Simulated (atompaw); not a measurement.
# Pseudopotential generation for zinc: PAW (atompaw), LDA (PW92)

Task: generate the file, and judge it by its logarithmic derivatives, its ghosts and its cutoff.

Method: atompaw 4.2.0.5, LDA (PW92), scalar-relativistic.

### 1 The atom and the settings

The settings as typed:

```
element                 : zinc (Zn, Z = 30)
type                    : PAW
frozen core             : [Ar]
valence charge          : 12
reference configuration : 3d10 4s1.5 4p0.5
partial waves           : 4s (bound): rc 2.05 bohr; 4s channel at 0.05 Ry: rc 1.70 bohr; 4p (bound): rc 2.05 bohr; 4p channel at 4.4 Ry: rc 2.05 bohr; 3d (bound): rc 0.75 bohr; 3d channel at -0.5 Ry: rc 0.75 bohr
local potential         : troulliermartins scheme with l = 3 at 0 Ry, radius 1.35 bohr
core correction         : smooth core density matched at 1.55 bohr
augmentation charge     : sinc compensation charge, radius 2.00 bohr; PAW radius 2.05 bohr; waves and projectors: custom polynom2 7 10 vanderbiltortho
```

### 2 Generation

Contents of Zn.input:

```
Zn 30
LDA-PW scalarrelativistic loggrid 1500 logderivrange -3 5 201
4 4 3 0 0 0
4 0 1.5
4 1 0.5
0 0 0
c
c
c
v
c
c
v
v
2
2.05 2.00 1.35 1.55
y
0.05
n
y
4.4
n
y
-0.5
n
custom polynom2 7 10 vanderbiltortho sinc
3 0 troulliermartins
2.05
1.70
2.05
2.05
0.75
0.75
PWSCFOUT
UPFDX 0.0125d0 UPFXMIN -7.d0 UPFZMESH 30.d0
END
```

Command:

```console
atompaw < Zn.input > Zn.log
```

The output, the file Zn (summary file):

```text
 Completed calculations for Zn (AE)

 Exchange-correlation type: LDA, Perdew-Wang correlation

 Radial integration grid is logarithmic 
 r0 =   2.7940573E-04 h =   8.3821719E-03   n =      1500 rmax =   8.0000000E+01

 Scalar relativistic calculation

 AEatom converged in  47 iterations
   nz     =  30.00
   delta  =       6.324694092750E-17

 All Electron Orbital energies:         
  n  l      occupancy      energy
  1  0      2.0000000E+00 -6.9885310E+02
  2  0      2.0000000E+00 -8.5059122E+01
  3  0      2.0000000E+00 -9.5399609E+00
  4  0      1.5000000E+00 -5.1346974E-01
  2  1      6.0000000E+00 -7.3834672E+01
  3  1      6.0000000E+00 -6.2059774E+00
  4  1      5.0000000E-01 -1.3252114E-01
  3  2      1.0000000E+01 -8.5070733E-01

 Total energy
   Total                    :    -3586.45374494346652

 ---
 Completed calculations for Zn (SC)

 Exchange-correlation type: LDA, Perdew-Wang correlation

 Radial integration grid is logarithmic 
 r0 =   2.7940573E-04 h =   8.3821719E-03   n =      1500 rmax =   8.0000000E+01

 Scalar relativistic calculation

 SCatom converged in   3 iterations
   nz     =  30.00
   delta  =       3.781794362806E-17

 Valence Electron Orbital energies:         
  n  l      occupancy      energy
   4  0      1.5000000E+00 -5.1346974E-01
   4  1      5.0000000E-01 -1.3252114E-01
   3  2      1.0000000E+01 -8.5070733E-01

 Total energy
   Total                    :    -3586.45374493248528
   Valence                  :     -238.18793494003344

 PAW parameters: 
       lmax =            2
         rc =    2.0521434842839721     
        irc =         1063
   rc_shape =    2.0011757162987696     
    rc_vloc =    1.3608224614126316     
    rc_core =    1.5561732900924636     
   Vloc: Norm-conserving Troullier-Martins with l= 3;e=   0.0000E+00
   Projector type: improved polynomial pseudization + Vanderbilt ortho.
   Sinc^2 compensation charge shape zeroed at   2.0012E+00

 Number of basis functions     6
 No.   n  nodes  l      Energy         Cp coeff         Occ
  1    4    3    0   -0.5134697E+00  0.4328580E+02  0.1500000E+01
  2  999    4    0    0.5000000E-01  0.2759883E+02  0.0000000E+00
  3    4    2    1   -0.1325211E+00  0.1633521E+03  0.5000000E+00
  4  999    3    1    0.4400000E+01  0.1385798E-01  0.0000000E+00
  5    3    0    2   -0.8507073E+00  0.4359449E+03  0.1000000E+02
  6  999    1    2   -0.5000000E+00  0.1796660E+02  0.0000000E+00

 Eigenvalues of overlap operator (in the basis of projectors):
    1        4.39497074E-04
    2        4.78952404E-04
    3        1.73314406E-01
    4        1.28933158E+03
    5        1.15689545E+04
    6        1.77736512E+04

 Orbital leakage outside PAW augmentation regions
   orb  is_core?  %out_of_sphere
   1 0    T           0.00
   2 0    T           0.00
   3 0    T           0.03
   4 0    F          65.92
   2 1    T           0.00
   3 1    T           0.13
   4 1    F          89.02
   3 2    F           4.17

 Summary of PAW energies
   Total valence energy     :   -238.18787221694583
   Smooth energy            :  14947.11716721415905
   One center               : -15185.30503943110489
   Smooth kinetic           :  19041.91141924178737
   Vloc energy              :  -6005.60218673282452
   Smooth exch-corr         :   -321.61478083821680
   One-center xc            :    184.16033698636389

  Detected negative values for pseudo core + nhat
    which may cause trouble 
  Please try reducing rc_core and or adjusting compensation charge shape
```

It took 7.5 s on 1 thread of Intel Xeon Platinum 8488C, shared host.

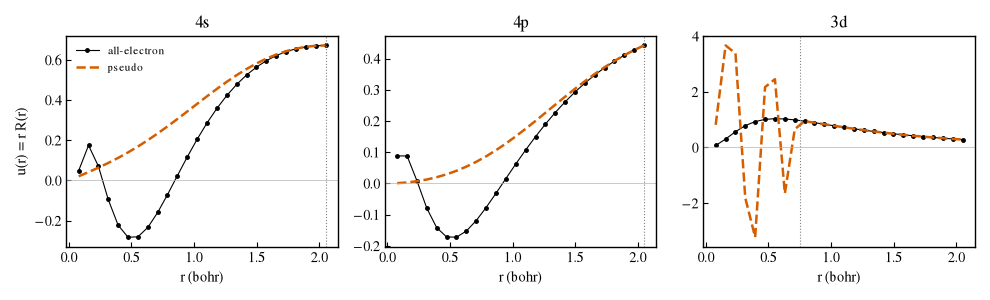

Bound waves of the atom and their pseudo partners (4s, 4p, 3d), with the matching radii dotted. The curves join 26 sampled radii, too few to resolve the innermost nodes.

### 3 Scattering by logarithmic derivatives

Taken from the files of the generation run. The phase is arctan(r·u′/u) with u = r·R, unwrapped, with energies in Ry. A pole is an energy at which the radial function vanishes at the test radius. The pseudo phase is shifted by a multiple of π to meet the all-electron one at the reference energy. Levels narrower than the energy grid can be missing from the poles. The last column is the largest difference on the grid between −1 and +1 Ry.

```tsv
channel	radius (bohr)	reference (Ry)	poles AE	poles PS	window around the reference with phases within 0.05 rad (Ry)	largest difference near zero (rad)
s	2.05	-0.51	2.91	2.92	the whole range	0.000
p	2.05	-0.13	4.33	4.33	the whole range	0.001
d	2.05	-0.85	-0.65	-0.63	not even at the reference energy	0.065
```

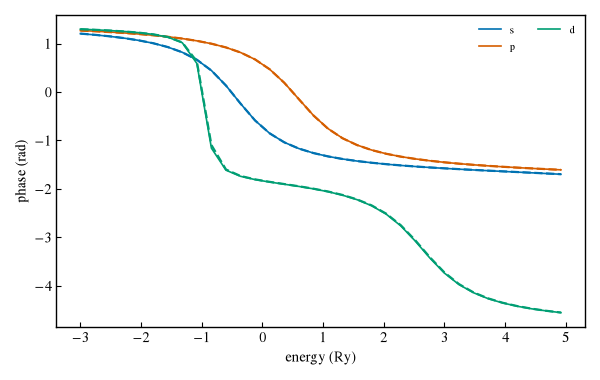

All-electron (solid) and pseudo (dashed) phases against energy.

### 4 Plane-wave convergence, by spherical Bessel functions

This step uses the generator's waves and projectors in a separate script. Basis: spherical Bessel functions vanishing at 20 bohr, q² up to the cutoff; potential fixed at the reference.

Even at 400 Ry an occupied level stays 896 mRy from its reference, so no cutoffs are read; the levels have long settled, so the basis size isn't the cause: the level found isn't the valence state, or the test fails for this file. The basis also finds an s level at -4.79 Ry, a p level at -32.91 Ry, below the valence levels, which may be a ghost. The ghost test is not conclusive.

### 5 Summary of results

| quantity | value |
| --- | --- |
| cutoffs | not determined |
| bound ghosts | not determined |
| largest phase difference near zero energy, channels read | 0.065 rad |
| lowest eigenvalue of the overlap (Bessel basis) | 0.036 (s) |
| share of valence orbitals outside the PAW sphere | 4s 66 %, 4p 89 %, 3d 4 % |
| UPF file | not written |

In words: Even at 400 Ry an occupied level stays 896 mRy from its reference, so no cutoffs are read; the levels have long settled, so the basis size isn't the cause: the level found isn't the valence state, or the test fails for this file. The basis also finds an s level at -4.79 Ry, a p level at -32.91 Ry, below the valence levels, which may be a ghost. Ghosts could not be judged. Near zero energy the largest phase difference among the channels read is 0.06 rad, in the d channel. The pseudo core plus compensation charge is negative at some radii, so no UPF file was written.
